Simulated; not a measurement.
# Lattice dynamics of AgF (model cell, started as zinc blende), part 2 of 2

Aim: the vibrations of AgF (model cell, started as zinc blende), their spectra, and whether the structure is stable.

DFT PBEsol, scalar-relativistic, plane waves, PAW.

So far. Step 3 (Tight relaxation): The forces vanish by symmetry and the pressure is -0.008 GPa, within the tolerances set. The cell now holds 18.84 Å³/atom. Step 4 (Modes at Γ): Before it was imposed, the acoustic sum rule was missed by 2.8e-5 eV/Å². Small misses are needed for a sound result but don't prove that mesh and cutoff are converged. The lowest optical mode is real, 142 cm⁻¹. The relaxed cell has a = 5.322 Å (conventional setting).

The structure was built from a prototype and need not be the compound's stable phase.

### Step 5. The dispersion

Stability and thermal properties need the whole zone. Linear response on a 4×4×4 q mesh gives force constants as far as a supercell of that size would.

input.yaml reads:

```yaml
crystal:
  lattice:
    - [0.0, 2.66091203, 2.66091203]
    - [2.66091203, 0.0, 2.66091203]
    - [2.66091203, 2.66091203, 0.0]
  atoms:
    - { symbol: Ag, position: [0.0, 0.0, 0.0] }
    - { symbol: F, position: [0.25, 0.25, 0.25] }
kpoints:
  mp_grid: { grid: [12, 12, 12] }
hamiltonian:
  xc: pbesol
scf:
  occupations: { method: methfessel_paxton, width: 0.15 }
output:
  eigenvalues: true
phonons:
  method: dfpt
  qmesh: [4, 4, 4]
  temperatures: { t_max: 1000, t_step: 50 }
  qpath:
    path:
      - [[0.0, 0.0, 0.0], [-0.5, -0.5, 0.0], [-0.375, -0.375, 0.25]]
      - [[-0.375, 0.0, 0.375], [0.0, 0.0, 0.0], [0.0, 0.0, 0.5], [-0.5, -0.25, 0.25], [-0.5, -0.5, 0.0]]
    npoints: 10
```

The run is started by

```console
$ dft run input.yaml --threads 4 --pin off --max-ram 7168MiB --backend cpu --events-out ev --progress --plain --runs-dir out
```

Numbers of over 12 decimals in the logs are rounded to 6 here.

What it wrote:

```text
Warning: phonons: the dynamical matrix that this run interpolates holds no multipole term above the dipole-dipole one, and a site of this crystal is no centre of inversion, so its interpolated transverse optical and acoustic branches and sound speeds can stay off near Gamma, and the density of states and the thermodynamics with them. What a run solves at a wave vector of phonons.qpoints, Gamma apart, where the deck admits one, is free of this, and under fd what a larger phonons.supercell samples
[...]
Crystal: 2 atoms, lattice volume = 37.681 Å³
Basis set: ecut = 420 eV, 725 PW (Γ), exchange–correlation on 54×54×54 points (8 copies of the dense FFT grid, shifted against one another)
Bands: 17, of which v1, the nominal top of the filled ones, is band 13 counted from 1 (12 counted from 0)
Symmetry: 24 space group operations
k-points: 72 of 1728 (time reversal used)
[...]
SCF iter   1: F=—  HF=-8321.337735 eV  |F-HF|=—  |Δ(HF+E_count)|=         —  Δρ=1.30e-2  dr2=4.47e-2  ethr=1.77e-3  ⟨swp⟩=4.9  Hψ=5141  notcnv=0
[...]
SCF iter   8: F=-8321.327210 eV  HF=-8321.327210 eV  |F-HF|=0.00e0  |Δ(HF+E_count)|=  1.31e-10  S|Δr|=    0.00e0  Δρ=4.18e-8  dr2=6.43e-13  ethr=1.00e-12  ⟨swp⟩=5.1  Hψ=4952  notcnv=0
SCF 1 converged in 8 iterations: F = -8321.327210 eV  dr2 = 6.43e-13
[...]
SCF iter   1: F=—  HF=-8321.327218 eV  |F-HF|=—  |Δ(HF+E_count)|=         —  Δρ=3.57e-7  dr2=4.70e-11  ethr=1.61e-8  ⟨swp⟩=3.3  Hψ=8605  notcnv=0
eigensolver tolerance schedule: the retry pair's looser diagonalisation over-reported the residual by 88826.51 of it (diagonalisation noise at 0.85 of the residual, at the tolerance the schedule requests for it); recorded, not acted on — ethr = c·dr2/N_el stays at c = 1.0e-1
[...]
SCF iter   2: F=—  HF=-8321.327210 eV  |F-HF|=—  |Δ(HF+E_count)|=   8.15e-6  S|Δr|=    0.00e0  Δρ=6.34e-7  dr2=1.29e-10  ethr=1.00e-12  ⟨swp⟩=3.2  Hψ=2715  notcnv=0
[...]
SCF iter   4: F=-8321.327210 eV  HF=-8321.327210 eV  |F-HF|=1.82e-12  |Δ(HF+E_count)|=    0.00e0  S|Δr|=    0.00e0  Δρ=7.94e-8  dr2=2.26e-12  ethr=1.00e-12  ⟨swp⟩=3.0  Hψ=3004  notcnv=0
SCF 2 converged in 4 iterations: F = -8321.327210 eV  dr2 = 2.26e-12
k-points: 280 of 1728 (irreducible under 4 space group operations, time reversal used)
[...]
SCF iter   5: F=-8321.328658 eV  HF=-8321.328658 eV  |F-HF|=1.82e-12  |Δ(HF+E_count)|=   1.46e-9  Δρ=6.97e-7  dr2=5.42e-11  ethr=1.00e-12  ⟨swp⟩=4.0  Hψ=18746  notcnv=0
WARN: a fill by count may have filled part of one level: at k-index 0 the highest filled band, 5.987773 eV, and the lowest empty band, 5.987773 eV, stand 7.105e-15 eV apart, within the solve's uncertainty, 1.000e-5 eV. If they are one level, whatever splits it, however little, can move the result. A smearing (`scf.occupations.method` with a `width`) well over the split that the run's distortions make, where the deck  [...]
SCF 3 converged in 5 iterations: F = -8321.328658 eV  dr2 = 5.42e-11
NSCF: frozen V_eff on 280 k-points
[...]
phonons: the run's symmetry doesn't show that the Born effective charges vanish, and it interpolates frequencies without the dipole-dipole term. In a polar insulator or semiconductor they then lack LO-TO splitting, and the branches near Gamma, sound speeds, density of states, thermodynamics and thermal conductivity can be off. Where the input admits it, phonons.dielectric: true or phonons.non_analytic_term supplies t [...]
[...]
DFPT response loops at q = (0, 0, 0) (fractional): preconditioner auto → none (partly filled bands, converged f_vac=0.225); β = 0.50; Broyden in place of MSR1
[...]
SCF converged after 8 iterations
[...]
Free energy (F): -8321.327210 eV
[...]
Internal energy: -8321.331079 eV  (E = F + TS)
E sigma→0 (E₀):  -8321.328177 eV
Entropy (-TS):   0.003869 eV (1.935 meV/atom)
Fermi energy:    6.023504 eV
[...]
--- Band table (eV; the first three rows and the last of 72) ---
  k-point 0: bands = [... 9 lower, 4.5823, 5.8763, 5.9882, 5.9882, 5.9882, 18.9969, 18.9969, 18.9969]
  k-point 1: bands = [... 9 lower, 4.5764, 5.7789, 5.9746, 5.9746, 6.2006, 18.2359, 19.0020, 19.0020]
  k-point 2: bands = [... 9 lower, 4.5674, 5.5597, 5.9311, 5.9311, 6.7424, 16.7246, 18.9925, 18.9925]
  k-point 71: bands = [... 9 lower, 4.5566, 4.8091, 4.8842, 5.5312, 12.5313, 12.8400, 14.8104, 14.9660]
--- Phonons (Γ-DFPT): 2 representative perturbations + reference (Σ response iterations 7) ---
  ASR residual: 2.534e-5 → 0.000e0 eV/Å²; symmetrization residual: 3.179e-6 eV/Å²
  ASR residual per site (eV/Å²): 2.53e-5 1.08e-6
  Γ frequencies (cm⁻¹): 0.00 0.00 0.00 142.50 142.50 142.50
--- Phonons (arbitrary-q DFPT): 8 irreducible q on the 4×4×4 mesh ---
  q = [0.0000, 0.0000, 0.0000] (star 1, of the zone-centre solve; hermiticity 5.27e-6, symmetrization 7.59e-12): -0.00 0.00 0.00 142.50 142.50 142.50
  q = [0.0000, 0.0000, 0.2500] (star 8, 2 solved perturbations on 936 of 1728 k-point pairs; hermiticity 3.46e-6, symmetrization 3.34e-12): -25.05 -25.05 62.26 178.45 178.45 247.08
[...]
q = [0.0000, 0.2500, 0.2500] (star 6, 4 solved perturbations in 1608 linear systems a pass and spin channel, the states on 510 of 1728 k-point pairs; hermiticity 3.60e-6, symmetrization 1.52e-12): -35.03 -35.03 76.29 204.90 204.90 250.42
[...]
sum rule: each row above includes the acoustic sum rule's correction from the zone centre's row sums; it moved no ω² by more than (0.25 cm⁻¹)²
  mesh force constants: q→R imaginary residual 2.52e-18; ASR residual 2.534e-5 → 0.000e0 eV/Å²; symmetrization residual 1.332e-15 eV/Å²
  interpolated dispersion: 62 rows × 6 modes
  density of states and harmonic sums: on the 20×20×20 q-mesh, interpolated from the force constants of a 4×4×4 supercell (no non-analytic term)
  largest difference from the sums on the solved wave vectors: F 4.91e-3 eV, S 6.24e-6 and C_V 1.34e-6 eV/K
  zero-point energy: 0.049280 eV/cell   skipped modes (ω ≤ 0): 513, of them read as no rigid motion or as one in doubt: 510 (2.000e0 modes/cell left out, lowest -53.94 cm⁻¹)   left out of the sums: 3.33e-1 of the cell's modes: C_V's classical limit lies that fraction below 3 k_B per atom; for a crystal, a wire or a layer, F and S can be off by more, and a phonons.interpolated_qmesh denser along its periods is the remedy for the sampling
```

Wall time 4.2 min (4 threads of Arm Neoverse V2, shared host); peak memory 2.3 GiB.

This step gave:

* sum-rule residual before enforcement: 2.53e-5 eV/Å²
* lowest frequency on the path: -53.94 cm⁻¹
* highest frequency on the path or at a solved wavevector: 287.1 cm⁻¹
* lowest mode on the q mesh (acoustic modes at Γ apart): -53.94 cm⁻¹

Frequencies (cm⁻¹) solved at each irreducible wavevector; negative means imaginary. Frequencies by wavevector, by row:

```csv
q in reciprocal lattice units,star,mode 1,mode 2,mode 3,mode 4,mode 5,mode 6
0 0 0,1,0,0,0,142.5,142.5,142.5
0 0 0.25,8,-25.1,-25.1,62.3,178.4,178.4,247.1
0 0 -0.5,4,-30.3,-30.3,85.1,204.5,204.5,287.1
0 0.25 0.25,6,-35,-35,76.3,204.9,204.9,250.4
0 0.25 -0.5,24,-44.2,-36.5,100.7,222,230.9,285
0 0.25 -0.25,12,-43.2,-29.3,92.6,202.2,227.3,279
0 -0.5 -0.5,3,-40.2,-40.2,104.6,236.6,236.6,285.5
0.25 -0.5 -0.25,6,-53.9,-32.9,110,237.4,239,285.6
```

Interpolated from a 4×4×4 q mesh. The phonon branches at the labelled points (cm⁻¹):

```csv
point,branch 1,branch 2,branch 3,branch 4,branch 5,branch 6
Γ,0,0,0,142,142,142
X,-40,-40,105,237,237,286
U,-50,-38,107,228,242,287
jump to K,-50,-38,107,228,242,287
Γ,0,0,0,142,142,142
L,-30,-30,85,204,204,287
W,-54,-33,110,237,239,286
X,-40,-40,105,237,237,286
```

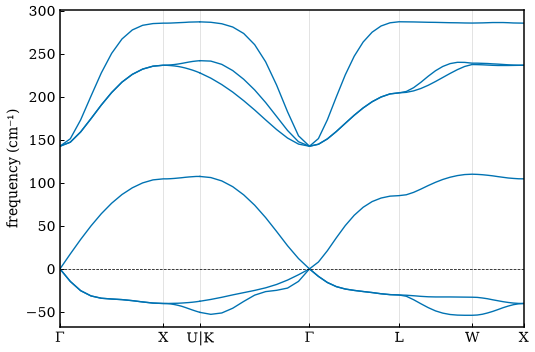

Phonon branches along the path.

The phonon density of states has structure finer than the step of the table below, so its rows give means over 25 cm⁻¹, whole bins alone (the curve runs from -52.5 to 288 cm⁻¹). Peaks (cm⁻¹: height): -32.5: 0.135, 102.5: 0.0384, 237.5: 0.0514.

Tetrahedra on a 20×20×20 mesh, mean over bins of 5 cm-1. Interpolated from a 4×4×4 q mesh. The phonon density of states by wavenumber; means over each step:

```csv
wavenumber (cm⁻¹),phonon density of states (1/cm⁻¹/cell)
-25,0.0499
0,1.9e-4
25,6.6e-4
50,0.00251
75,0.00946
100,0.0273
125,8.0e-6
150,0.00160
175,0.00704
200,0.0234
225,0.0438
250,0.0108
275,0.0256
```

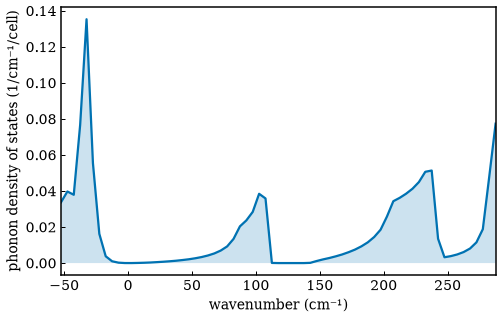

Phonon density of states against wavenumber.

The partial phonon density of states has structure finer than the step of the table below, so its rows give means over 25 cm⁻¹, whole bins alone (the curve runs from -63.9 to 306 cm⁻¹). Peaks (cm⁻¹: height): Ag -33.7: 0.104, 103.4: 0.0391; F -33.7: 0.0139, 233.5: 0.0455, 284.7: 0.0780.

Phonopy on the run's constants, 19x19x19 mesh, Gaussian sigma 2.6 cm-1. Interpolated from a 4×4×4 q mesh. Table of partial phonon density of states by wavenumber; means over each step; values in 1/cm⁻¹/cell:

```csv
wavenumber (cm⁻¹),Ag,F
-50,0.0272,0.00344
-25,0.0432,0.00604
0,2.3e-4,4.1e-5
25,5.9e-4,9.3e-5
50,0.00223,2.8e-4
75,0.00884,6.8e-4
100,0.0263,6.5e-4
125,2.8e-4,2.2e-6
150,2.5e-4,0.00144
175,1.0e-3,0.00609
200,0.00292,0.0204
225,0.00485,0.0384
250,0.00112,0.0103
275,9.5e-4,0.0266
```

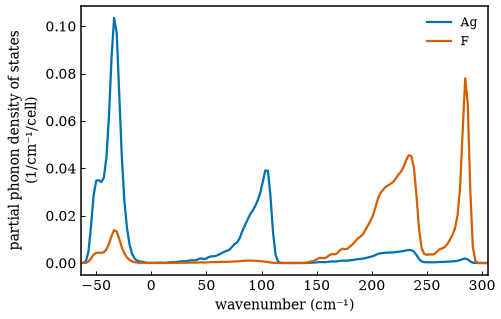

Partial phonon density of states, plotted against wavenumber.

Second derivatives of the energy by pair, one row for each kind of neighbour of each atom listed. Each entry sums the pair over the periodic images of the supercell that the q mesh stands for, and in a polar crystal it holds the long-range dipole part too. Force constants by pair, by row:

```csv
atom,neighbour,distance (Å),third of the trace (eV/Å²),along the pair's line (eV/Å²)
Ag1,itself,0,2.597,–
Ag1,F,2.304,-0.4666,-2.033
Ag1,Ag,3.763,-0.0611,-0.4226
Ag1,F,4.413,-0.0082,0.1068
Ag1,Ag,5.322,-0.0248,-0.0647
Ag1,F,5.799,0.0486,0.1391
Ag1,Ag,6.518,-0.0132,-0.0516
Ag1,F,6.913,-5.00e-4,0.0132
Ag1,F,6.913,0.0043,0.0148
F2,itself,0,3.61,–
F2,Ag,2.304,-0.4666,-2.033
F2,F,3.763,-0.171,-0.5426
F2,Ag,4.413,-0.0082,0.1068
F2,F,5.322,-0.0029,-0.0332
F2,Ag,5.799,0.0486,0.1391
F2,F,6.518,-0.0101,-0.0308
F2,Ag,6.913,-5.00e-4,0.0132
F2,Ag,6.913,0.0043,0.0148
```

Symmetry leaves 8 wavevectors to solve. The lowest mode among them, the acoustic zeros apart, lies at q = (0.25, -0.5, -0.25) and is imaginary, 53.9i cm⁻¹, so the energy falls along it.

### Step 6. Another isotope

An isotope changes the mass and not the force constants, so no new electronic calculation is needed; the shifts show which modes move this element.

The same force constants with the mass of Ag changed from 107.868 to 108.905 u (phonopy, no LO-TO term). Both lists are sorted by frequency; levels can cross, so a row need not hold one and the same mode. Modes under 3 cm⁻¹ are left out. Isotope shifts, by row:

```csv
q,rank,natural mass (cm⁻¹),changed mass (cm⁻¹)
0 0 0,4,142.5,142.4
0 0 0,5,142.5,142.4
0 0 0,6,142.5,142.4
0 0 0.25,1,-25.05,-24.94
0 0 0.25,2,-25.05,-24.94
0 0 0.25,3,62.26,61.99
0 0 0.25,4,178.4,178.3
0 0 0.25,5,178.4,178.3
0 0 0.25,6,247.1,247
0 0 -0.5,1,-30.29,-30.16
0 0 -0.5,2,-30.29,-30.16
0 0 -0.5,3,85.09,84.7
0 0 -0.5,4,204.5,204.3
0 0 -0.5,5,204.5,204.3
0 0 -0.5,6,287.1,287
0 0.25 0.25,1,-35.03,-34.88
0 0.25 0.25,2,-35.03,-34.88
0 0.25 0.25,3,76.29,75.95
0 0.25 0.25,4,204.9,204.8
0 0.25 0.25,5,204.9,204.8
0 0.25 0.25,6,250.4,250.3
```

A mode of this element alone would shift by -0.48 %. The highest zone-centre frequency without the field goes from 142.5 to 142.4 cm⁻¹ (-0.1 %). The product of the frequency ratios over all optical modes at Γ is 0.998; the product rule, (m/m′)^(3k/2) (M′/M)^(3/2) with k = 1 such atoms and M the mass of the cell, gives 0.998.

### Step 7. Summary of results

| Property | Result |
| --- | --- |
| space group after relaxation (within 0.01 Å) | F-43m |
| volume per atom | 18.8 Å³ |
| electronic character | no gap on this mesh |
| highest optical mode at the zone centre (no LO-TO term) | 142 cm⁻¹ |
| lowest optical zone-centre mode | 142 cm⁻¹ |
| lowest mode on the q mesh (acoustic modes at Γ apart) | -53.9 cm⁻¹ |
| highest frequency on the path or at a solved wavevector | 287 cm⁻¹ |
| imaginary modes on the 4×4×4 q mesh | yes |

**Reading.** Modes are clearly imaginary (beyond 10i cm⁻¹) at 7 of the 8 irreducible wavevectors, most at q = (0.25, -0.5, -0.25) (53.9i cm⁻¹), so this structure is not a minimum of the energy. The optical modes at Γ form one degenerate level at 142 cm⁻¹. The highest mode in this list at Γ, 142.5 cm⁻¹, is mostly motion of F (85 % of the kinetic energy). With no gap, or one that is small against the smearing, the frequencies hang on the k mesh and the smearing, most of all near Kohn anomalies. A semilocal functional can close a gap that the real compound would have, so the metallic treatment may be an artefact of the level. The starting cell was built on a prototype and not taken from a measurement, so the phase need not exist. These are harmonic frequencies at zero temperature: anharmonic shifts, linewidths and thermal expansion are left out.

[Logs are printed without paths, hosts, clocks, repeated set-up lines and the standing remarks that a program may print on its own settings, such as how far it seeks lower states.]

[Hosts, paths, dates, database ids (printed as entryN), source tags and the programs' standing remarks are cut or masked in the printed files.]
